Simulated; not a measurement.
ZrCl3F2: several calculations on one system

### Relaxation

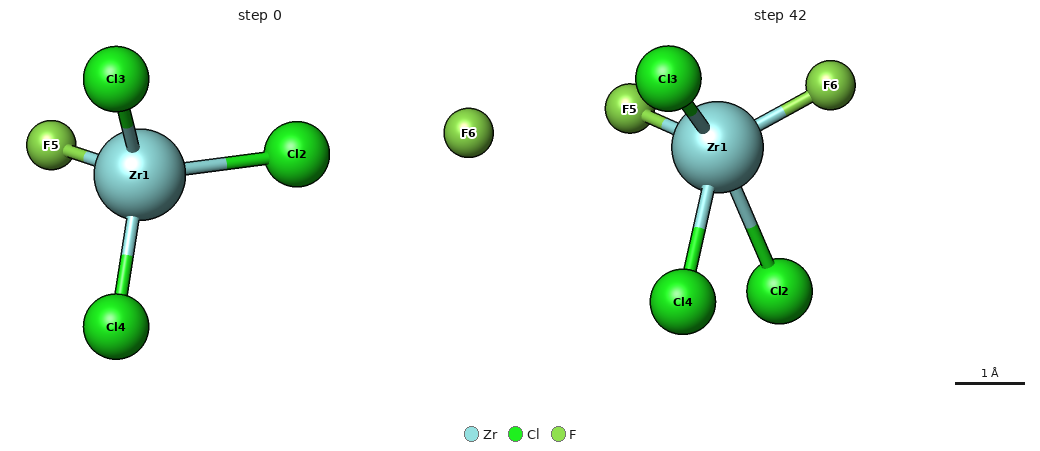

The structure of ZrCl3F2 (multiplicity 2) before (left) and after (right) a relaxation, at one scale.

Style: ball-and-stick. Shown at a tilt.

The run was meant to prepare an end point of a later path (reaction) calculation, from a guessed geometry; whether the relaxed structure still is that end point isn't judged here.

Computed with an electronic-structure code, UKS PBE-D4/def2-SVP.

Input
```yaml
crystal:
  periodic: [false, false, false]
  atoms:
    - { symbol: Zr, position_ang: [0.012501, 0.020786, -0.056634] }
    - { symbol: Cl, position_ang: [-0.00315, -0.005668, 2.418871] }
    - { symbol: Cl, position_ang: [2.196623, 0.016916, -0.86894] }
    - { symbol: Cl, position_ang: [-1.082719, 1.910324, -0.869338] }
    - { symbol: F, position_ang: [-0.869735, -1.507619, -0.730156] }
    - { symbol: F, position_ang: [0.00338, 0.005861, 5.108497] }
magnetization:
  spin_polarized: true
  initial_magnetization: 1
basis:
  gaussian: { orbitals: def2-SVP }
hamiltonian:
  xc: pbe
  dispersion: d4
relax:
  f_tol: 0.03
  max_steps: 50
```

Launched with:
```bash
dft run input.yaml --threads 4 --pin off --max-ram 5120MiB --backend cpu --events-out ev --progress --plain --runs-dir out
```

**Describe what moved and what it gained.**

The atom that moves furthest after the best rigid fit is F6 (2.71 Å). By element the largest moves are F 2.71 Å, Cl 2.16 Å, Zr 0.98 Å. Near-neighbour distances that change, for instance: Zr1–F6 5.165 → 1.898 Å, Cl2–Cl4 3.956 → 2.682 Å, Zr1–Cl4 2.330 → 2.535 Å, Zr1–Cl2 2.476 → 2.583 Å. New bonds form, among them: Zr1–F6 (5.17 → 1.90 Å). Among the angles between lasting bonds that change: Cl2–Zr1–Cl4 110.8° → 63.2°, Cl2–Zr1–Cl3 110.8° → 148.2°, Cl3–Zr1–Cl4 108.7° → 87.5°. Over 40 accepted moves (42 points after the start) the energy falls by 65.9 kcal/mol. The largest force component goes from 1.3 to 0.016 eV/Å. The line search rejected the trial steps at points 17, 20 of the run, counted from 0. The forces were under the threshold at step 21 (counted from 0), but the run went on from there.

Limits of the set-up: the start holds two separate molecules, 2.7 Å apart at their closest, whose relative position is a soft coordinate.

### Relaxation

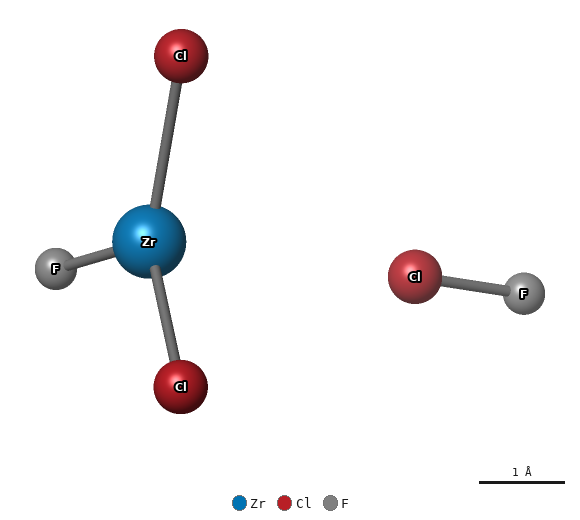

Starting structure of ZrCl3F2 (multiplicity 2). A ball-and-stick model, seen at a tilt.

The run was meant to prepare an end point of a later path (reaction) calculation, from a guessed geometry; whether the relaxed structure still is that end point isn't judged here.

Theory: UKS PBE-D4/def2-SVP.

Input
```yaml
crystal:
  periodic: [false, false, false]
  atoms:
    - { symbol: Zr, position_ang: [0.009998, 0.017506, -0.5554] }
    - { symbol: Cl, position_ang: [0.030846, 0.056142, 3.150687] }
    - { symbol: Cl, position_ang: [2.328758, 0.008197, -0.834512] }
    - { symbol: Cl, position_ang: [-1.156186, 2.021468, -0.835918] }
    - { symbol: F, position_ang: [-0.935075, -1.622933, -0.673402] }
    - { symbol: F, position_ang: [-0.021441, -0.03978, 4.750844] }
magnetization:
  spin_polarized: true
  initial_magnetization: 1
basis:
  gaussian: { orbitals: def2-SVP }
hamiltonian:
  xc: pbe
  dispersion: d4
relax:
  f_tol: 0.03
  max_steps: 50
```

Run as
```bash
dft run input.yaml --threads 4 --pin off --max-ram 5120MiB --backend cpu --events-out ev --progress --plain --runs-dir out
```

Q: What does the optimiser find from here?

A: After 37 geometry steps the energy has fallen by 5.034 eV. The largest force component goes from 3.5 to 0.0074 eV/Å. The atom that moves furthest after the best rigid fit is F6 (2.60 Å). Largest moves by element: F 2.60 Å, Cl 2.06 Å, Zr 1.41 Å. Near-neighbour distances that change, for instance: Zr1–F6 5.307 → 1.900 Å, Cl2–Cl4 4.600 → 2.668 Å, Cl2–F6 1.604 → 3.158 Å, Zr1–Cl2 3.706 → 2.571 Å. New bonds form, among them: Zr1–Cl2 (3.71 → 2.57 Å), Zr1–F6 (5.31 → 1.90 Å). Bonds break, among them: Cl2–F6 (1.60 → 3.16 Å). Bond angles that change, for instance: Cl4–Zr1–F5 119.1° → 88.4°, Cl3–Zr1–Cl4 119.0° → 107.4°, Cl3–Zr1–F5 118.9° → 107.8°.

The structure at the end:

```xyz
6

Zr    0.1123   -0.2486    0.8298
Cl   -0.1492    1.8920    2.2288
Cl    2.2548   -0.1928   -0.1047
Cl   -1.2255    1.6825   -0.2037
F    -0.9374   -1.4544   -0.1978
F     0.2020   -1.2382    2.4498
```

After the run, drawn alike:

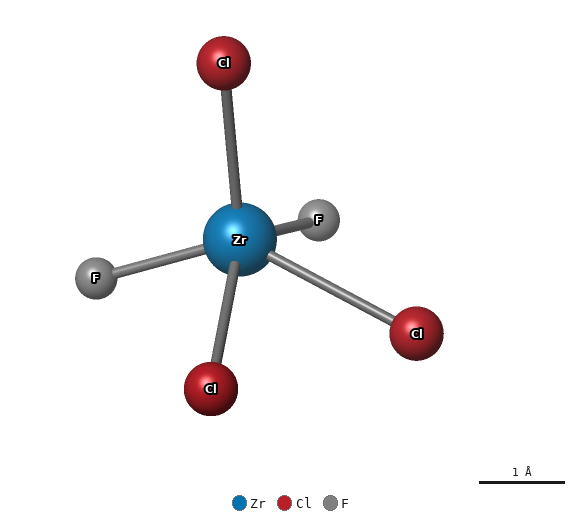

Limits of the set-up: the start holds two separate molecules, 3.7 Å apart at their closest, whose relative position is a soft coordinate.

### Path

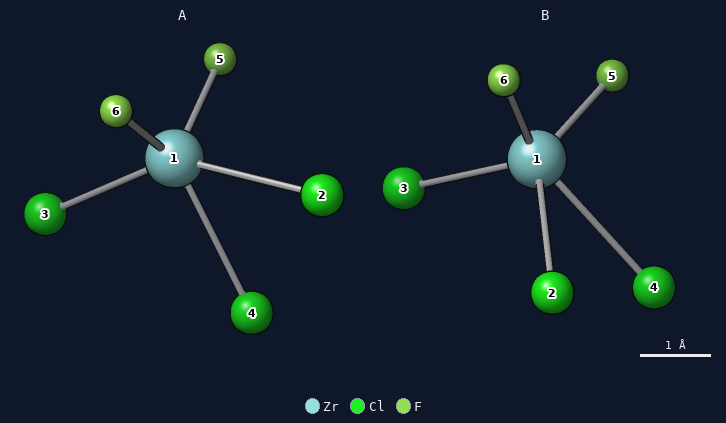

The two relaxed end points of a path for ZrCl$_{3}$F$_{2}$ (multiplicity 2). A ball-and-stick model, seen at a tilt.

Level of theory: UKS PBE-D4/def2-SVP.

Set-up: 5 movable images; climbing image; force threshold 0.03 eV/Å; iteration limit 60.

Start:
```xyz
6

Zr    0.2915   -0.1206    0.8117
Cl   -1.8935    0.0282    2.1815
Cl    1.9180    0.9808   -0.5021
Cl   -1.2960    1.7693    0.2313
F    -0.0446   -1.7381   -0.1108
F     1.2814   -0.4790    2.3908
```

End:
```xyz
6

Zr    0.2871   -0.1436    0.7917
Cl   -1.1393    1.2167    2.4418
Cl    1.9690    1.2811    0.0116
Cl   -1.9525    0.7753   -0.0608
F     0.1133   -1.5707   -0.4512
F     0.9793   -1.1182    2.2691
```

What barrier does the band find between them, and by what path?

The two ends have nearly the same energy, and the highest point, image 2, lies 0.70 eV above the start. No bond forms or breaks between the ends. Bond angles that change up to the highest image, for instance: Cl2–Zr1–Cl4 63.2° → 123.9°, Cl4–Zr1–F6 131.1° → 99.1°. The band converged in 60 iterations, with a climbing image at the top. At the top, the vibrational analysis gives one imaginary mode (41i cm⁻¹), as a transition state must have.

Energies of the converged images:

| image | path (Å) | E (eV) |
| --- | --- | --- |
| 0 | 0.00 | 0.000 |
| 1 | 1.44 | 0.612 |
| 2 | 2.87 | 0.701 |
| 3 | 6.50 | 0.002 |
| 4 | 10.14 | 0.011 |
| 5 | 13.77 | 0.007 |
| 6 | 17.40 | 0.002 |

The geometry at the top of the path:

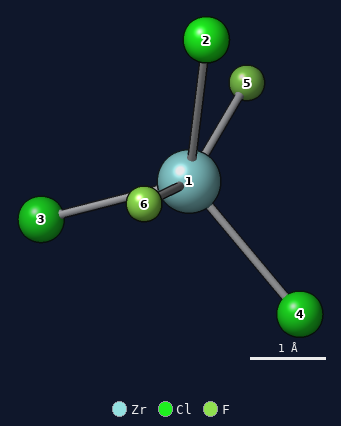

The run took 15 min on 4 threads of Arm Neoverse V1 (shared host), peak memory 0.3 GiB.
